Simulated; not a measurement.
## Run report: CH₂GeN (charge +1), geometry relaxation

The run: geometry relaxation of CH₂GeN, charge +1. Method and program: HF/3-21G, UHF.

The geometry was optimised with HF/3-21G. Figures and captions count atoms from 1; the log counts them from 0 in places.

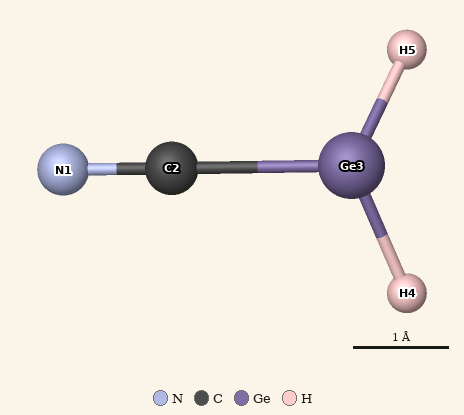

*The starting structure (ball-and-stick view, seen on its broad side; atoms are numbered from 1 in the order of the input). Sticks mark near contacts.*

Bond lengths as drawn: C–Ge 1.91 Å, C–N 1.15 Å and Ge–H 1.53 Å.

## Input
```yaml
crystal:
  periodic: [false, false, false]
  atoms:
    - {symbol: "N", position_ang: [1.583420, -1.025835, 1.300100]}
    - {symbol: C, position_ang: [0.851106, -0.541870, 0.559157]}
    - {symbol: Ge, position_ang: [-0.320443, 0.243134, -0.732615]}
    - {symbol: H, position_ang: [-1.658582, -0.496092, -0.697380]}
    - {symbol: H, position_ang: [-0.405501, 1.747263, -0.470562]}
basis:
  gaussian:
    orbitals: 3-21G.json
total_charge: 1
magnetization:
  spin_polarized: true
hamiltonian:
  xc: hf
relax: {}
```

Run on 1 thread of Arm Neoverse N1, 112 GiB of memory available, shared host.

Run as:
```bash
dft run run.yaml --threads 1 --pin off --max-ram 3480MiB --events-out events.jsonl --progress --plain --runs-dir runs
```

## What the program printed
```
The last accepted step is kept in runs//last_step.txt (removed where the run ends without a failure and the disk answers)
Functional definition: HF
  name "HF"
  exchange = exact_x
  correlation = 0
542 factors; integrals over basis functions are off by at most 2.5e-4 eV
mean field evaluation 1: about -58715.8840 eV, gradient 3.0e1 eV
mean field evaluation 2: about -58715.9921 eV, gradient 2.9e1 eV
mean field evaluation 4: about -58720.8041 eV, gradient 3.1e0 eV
mean field evaluation 8: about -58720.8932 eV, gradient 1.6e-3 eV
mean field evaluation 16: about -58719.9657 eV, gradient 5.5e0 eV
mean field evaluation 32: about -58720.7201 eV, gradient 1.4e0 eV
mean field evaluation 64: about -58720.7805 eV, gradient 1.3e0 eV
mean field -58720.89320679 eV, -2157.9530228987 hartree, gradient 6.1e-6 eV, S^2 0.000000; 0 other end points of the search recorded, 0 dependent functions left out
the calculation of the forces begins
reference -58720.89320679 eV, -2157.9530228987 hartree; 23, 23 occupied and 22, 22 virtual orbitals, 542 factors
relax step   1: F+E_penalty+E_count = -58720.89320679 eV  Δ(F+E_penalty+E_count) = +0.000e0 eV  max|allowed force component| = 3.810e0 eV/Å  Δτ_max = 0.0000 Å  (107 SCF iters, accepted)
these checks for a lower state are left out or cut short: starts, cluster_reference, orbital_swaps, neighbouring_geometries, increment
542 factors; integrals over basis functions are off by at most 2.5e-4 eV
mean field -58721.58234193 eV, -2157.9783481477 hartree, gradient 1.0e-5 eV, S^2 0.000000; 0 other end points of the search recorded, 0 dependent functions left out
the calculation of the forces begins
reference -58721.58234193 eV, -2157.9783481477 hartree; 23, 23 occupied and 22, 22 virtual orbitals, 542 factors
relax step   2: F+E_penalty+E_count = -58721.58234193 eV  Δ(F+E_penalty+E_count) = -6.891e-1 eV  max|allowed force component| = 1.589e0 eV/Å  Δτ_max = 0.1948 Å  (54 SCF iters, accepted)
these checks for a lower state are left out or cut short: starts, cluster_reference, orbital_swaps, neighbouring_geometries, increment
542 factors; integrals over basis functions are off by at most 2.5e-4 eV
mean field -58721.77348918 eV, -2157.9853726797 hartree, gradient 1.5e-5 eV, S^2 0.000000; 0 other end points of the search recorded, 0 dependent functions left out
the calculation of the forces begins
reference -58721.77348918 eV, -2157.9853726797 hartree; 23, 23 occupied and 22, 22 virtual orbitals, 542 factors
relax step   3: F+E_penalty+E_count = -58721.77348918 eV  Δ(F+E_penalty+E_count) = -1.911e-1 eV  max|allowed force component| = 5.134e-1 eV/Å  Δτ_max = 0.1907 Å  (54 SCF iters, accepted)
these checks for a lower state are left out or cut short: starts, cluster_reference, orbital_swaps, neighbouring_geometries, increment
542 factors; integrals over basis functions are off by at most 2.5e-4 eV
mean field evaluation 96: about -58721.7909 eV, gradient 1.5e-5 eV
mean field -58721.79085696 eV, -2157.9860109337 hartree, gradient 1.0e-5 eV, S^2 0.000000; 0 other end points of the search recorded, 0 dependent functions left out
the calculation of the forces begins
reference -58721.79085696 eV, -2157.9860109337 hartree; 23, 23 occupied and 22, 22 virtual orbitals, 542 factors
relax step   4: F+E_penalty+E_count = -58721.79085696 eV  Δ(F+E_penalty+E_count) = -1.737e-2 eV  max|allowed force component| = 2.463e-1 eV/Å  Δτ_max = 0.0187 Å  (53 SCF iters, accepted)
these checks for a lower state are left out or cut short: starts, cluster_reference, orbital_swaps, neighbouring_geometries, increment
542 factors; integrals over basis functions are off by at most 2.5e-4 eV
mean field -58721.79863447 eV, -2157.9862967521 hartree, gradient 1.1e-5 eV, S^2 0.000000; 0 other end points of the search recorded, 0 dependent functions left out
the calculation of the forces begins
reference -58721.79863447 eV, -2157.9862967521 hartree; 23, 23 occupied and 22, 22 virtual orbitals, 542 factors
relax step   5: F+E_penalty+E_count = -58721.79863447 eV  Δ(F+E_penalty+E_count) = -7.778e-3 eV  max|allowed force component| = 1.070e-1 eV/Å  Δτ_max = 0.0361 Å  (52 SCF iters, accepted)
these checks for a lower state are left out or cut short: starts, cluster_reference, orbital_swaps, neighbouring_geometries, increment
542 factors; integrals over basis functions are off by at most 2.5e-4 eV
mean field -58721.79875293 eV, -2157.9863011055 hartree, gradient 1.7e-5 eV, S^2 0.000000; 0 other end points of the search recorded, 0 dependent functions left out
the calculation of the forces begins
reference -58721.79875293 eV, -2157.9863011055 hartree; 23, 23 occupied and 22, 22 virtual orbitals, 542 factors
relax step   6: F+E_penalty+E_count = -58721.79875293 eV  Δ(F+E_penalty+E_count) = -1.185e-4 eV  max|allowed force component| = 8.142e-3 eV/Å  Δτ_max = 0.0026 Å  (45 SCF iters, accepted)
542 factors; integrals over basis functions are off by at most 2.5e-4 eV
mean field evaluation 128: about -58721.7980 eV, gradient 2.4e-1 eV
```

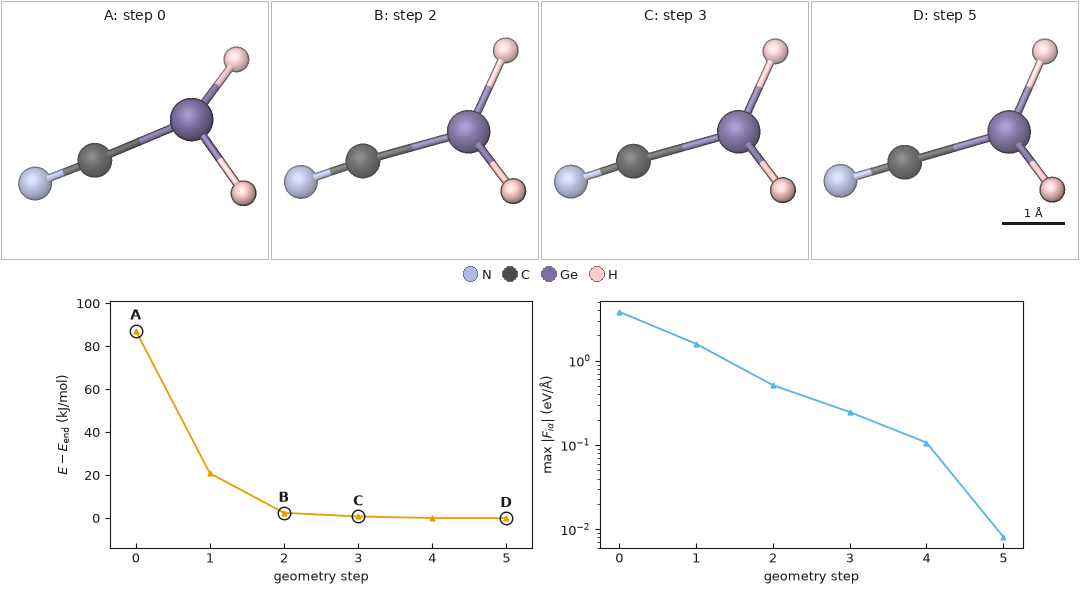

*Frames of the relaxation (ball-and-stick view, seen at a tilt) above the curves, on which the letters mark them (the first geometry is step 0 here and step 1 in the log).*

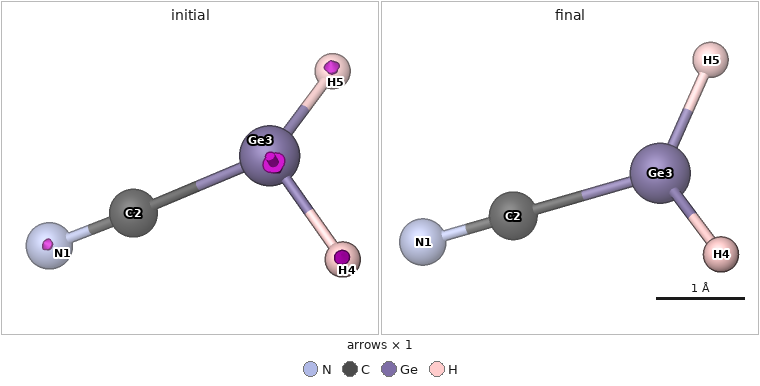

*Before (left) and after (right) the relaxation, at one scale (ball-and-stick view, seen at a tilt). The pink arrows give the displacements, at true length.*

The largest move after the best rigid fit is that of Ge3, 0.40 Å. Largest moves by element: Ge 0.40 Å, H 0.18 Å, N 0.11 Å, C 0.06 Å. Among the contacts that change: C2–Ge3 1.912 → 1.860 Å, Ge3–H4 1.529 → 1.506 Å, N1–C2 1.149 → 1.144 Å. Among the angles that change: H4–Ge3–H5 115.0° → 124.4°, C2–Ge3–H4 108.8° → 117.8°, N1–C2–Ge3 177.7° → 180.0°. After 5 geometry steps the energy has fallen by 87.4 kJ/mol. Largest force component: 3.8 eV/Å at the start, 0.0081 eV/Å at the end. (Atoms are counted from 1 in the order of the input.)

```
mean field -58721.79875293 eV, -2157.9863011055 hartree, gradient 1.7e-5 eV, S^2 0.000000; 1 other end points of the search recorded, 0 dependent functions left out
the calculation of the forces begins
reference -58721.79875293 eV, -2157.9863011055 hartree; 23, 23 occupied and 22, 22 virtual orbitals, 542 factors
Total energy: -58721.79875293 eV, -2157.9863011055 hartree
Atom 0 at     1.662794    -1.062379     1.223030 Å, force     0.008142    -0.005154     0.005998 eV/Å
Atom 1 at     0.844995    -0.543979     0.613778 Å, force    -0.002885     0.001812    -0.001980 eV/Å
Atom 2 at    -0.484435     0.298738    -0.376579 Å, force    -0.004350     0.002787    -0.003529 eV/Å
Atom 3 at    -1.634022    -0.541815    -0.867939 Å, force    -0.000530     0.000141    -0.000259 eV/Å
Atom 4 at    -0.339331     1.776034    -0.633589 Å, force    -0.000377     0.000415    -0.000231 eV/Å
Dipole moment:    -0.734019     0.465289    -0.546798 e Å
```

## Trajectory as extended XYZ (Å, eV, eV/Å), 6 frames, from step=1 to step=6
```
5
Properties=species:S:1:pos:R:3:forces:R:3 step=1 energy=-58720.89321
N     1.5834   -1.0258    1.3001   -0.4516   0.2681  -0.1564
C     0.8511   -0.5419    0.5592    0.4157  -0.0960  -1.3473
Ge   -0.3204    0.2431   -0.7326   -0.9467   0.1436   3.8100
H    -1.6586   -0.4961   -0.6974    0.3912  -0.3370  -1.1713
H    -0.4055    1.7473   -0.4706    0.5914   0.0213  -1.1351
5
Properties=species:S:1:pos:R:3:forces:R:3 step=2 energy=-58721.58234
N     1.6108   -1.0393    1.2825    0.0622  -0.0369   0.0219
C     0.8694   -0.5522    0.5606   -0.0703   0.0974  -0.5752
Ge   -0.3965    0.2677   -0.5550   -0.7011   0.2310   1.5888
H    -1.6713   -0.5464   -0.7832    0.4883   0.0936  -0.4935
H    -0.3624    1.7969   -0.5463    0.2209  -0.3850  -0.5419
5
Properties=species:S:1:pos:R:3:forces:R:3 step=3 energy=-58721.77349
N     1.6506   -1.0589    1.2563    0.0232   0.0093  -0.2200
C     0.8749   -0.5573    0.5798   -0.1616   0.0645   0.2550
Ge   -0.4750    0.2942   -0.3832   -0.2307   0.1571  -0.2799
H    -1.6591   -0.5552   -0.8664    0.4068   0.2825   0.1627
H    -0.3414    1.8038   -0.6279   -0.0378  -0.5134   0.0822
5
Properties=species:S:1:pos:R:3:forces:R:3 step=4 energy=-58721.79086
N     1.6516   -1.0586    1.2479   -0.0009   0.0195  -0.1882
C     0.8665   -0.5531    0.5854   -0.0648   0.0113   0.2463
Ge   -0.4774    0.2954   -0.3823   -0.0806   0.0602  -0.1502
H    -1.6455   -0.5425   -0.8639    0.1465   0.0859   0.0593
H    -0.3451    1.7855   -0.6285   -0.0003  -0.1769   0.0328
5
Properties=species:S:1:pos:R:3:forces:R:3 step=5 energy=-58721.79863
N     1.6613   -1.0615    1.2227    0.1070  -0.0675   0.0767
C     0.8448   -0.5438    0.6128   -0.1056   0.0665  -0.0746
Ge   -0.4850    0.2991   -0.3775    0.0046  -0.0030   0.0044
H    -1.6339   -0.5443   -0.8670    0.0039   0.0143  -0.0021
H    -0.3373    1.7771   -0.6323   -0.0098  -0.0103  -0.0045
5
Properties=species:S:1:pos:R:3:forces:R:3 step=6 energy=-58721.79875
N     1.6628   -1.0624    1.2230    0.0081  -0.0052   0.0060
C     0.8450   -0.5440    0.6138   -0.0029   0.0018  -0.0020
Ge   -0.4844    0.2987   -0.3766   -0.0043   0.0028  -0.0035
H    -1.6340   -0.5418   -0.8679   -0.0005   0.0001  -0.0003
H    -0.3393    1.7760   -0.6336   -0.0004   0.0004  -0.0002
```

## Summary

- outcome: converged
- total energy: −2157.986301 hartree
- basis functions: 45
- largest force: 0.011 eV/Å
- SCF solution under orbital rotations: stable
- wall time: 11 s
- peak memory: 0.11 GiB
